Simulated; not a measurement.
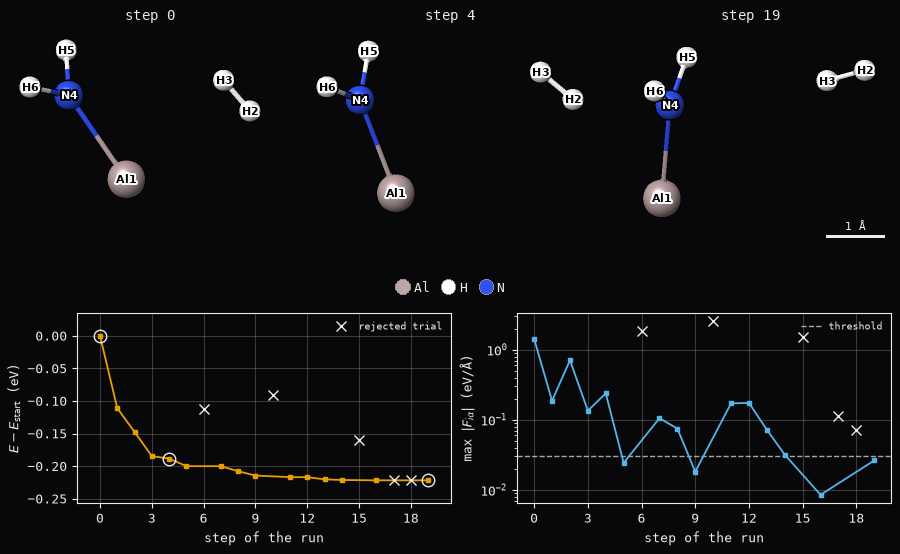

Frames of a relaxation of AlNH4, marked on the history of the run. Style: ball-and-stick. Shown at a tilt.

The run was meant to prepare an end point of a later path (reaction) calculation, from a guessed geometry; whether the relaxed structure still is that end point isn't judged here.

Level of theory: RHF/def2-SVP. Settings: no spin polarisation; force threshold 0.03 eV/Å; at most 50 steps.

Describe the path.

The atom that moves furthest after the best rigid fit is Al1 (1.31 Å). Largest moves by element: Al 1.31 Å, H 0.86 Å, N 0.19 Å. Near-neighbour distances that change, for instance: H2–H3 0.711 → 0.748 Å. Over 14 accepted moves (19 points after the start) the energy falls by 0.222 eV. Largest force component: 1.4 eV/Å at the start, 0.026 eV/Å at the end. The line search rejected the trial steps at points 6, 10, 15, 17, 18 of the run, counted from 0. The forces were under the threshold at step 5 (counted from 0), but the run went on from there. The run took 5.8 s on 1 thread of Arm Neoverse V2, on a shared host, peak memory 0.092 GiB. From step 0 to 4: Al1 moves most (0.65 Å), energy −0.188 eV. From step 4 to 19: Al1 moves most (0.68 Å), energy −0.033 eV.

```csv
step,"E − E(0), eV","largest force component, eV/Å",note
0,0.0000,1.4219,
1,-0.1110,0.1872,
2,-0.1474,0.7071,
3,-0.1846,0.1350,
4,-0.1884,0.2387,
5,-0.2000,0.0243,
6,-0.1116,1.8425,rejected
7,-0.2001,0.1053,
8,-0.2078,0.0751,
9,-0.2144,0.0182,
10,-0.0904,2.5324,rejected
11,-0.2168,0.1717,
12,-0.2169,0.1745,
13,-0.2202,0.0722,
14,-0.2212,0.0319,
15,-0.1593,1.5090,rejected
16,-0.2217,0.0085,
17,-0.2216,0.1146,rejected
18,-0.2216,0.0727,rejected
19,-0.2218,0.0263,
```

Limits of the set-up: the start holds two separate molecules, 2.8 Å apart at their closest, whose relative position is a soft coordinate and is computed without a dispersion correction; Hartree-Fock leaves out electron correlation.
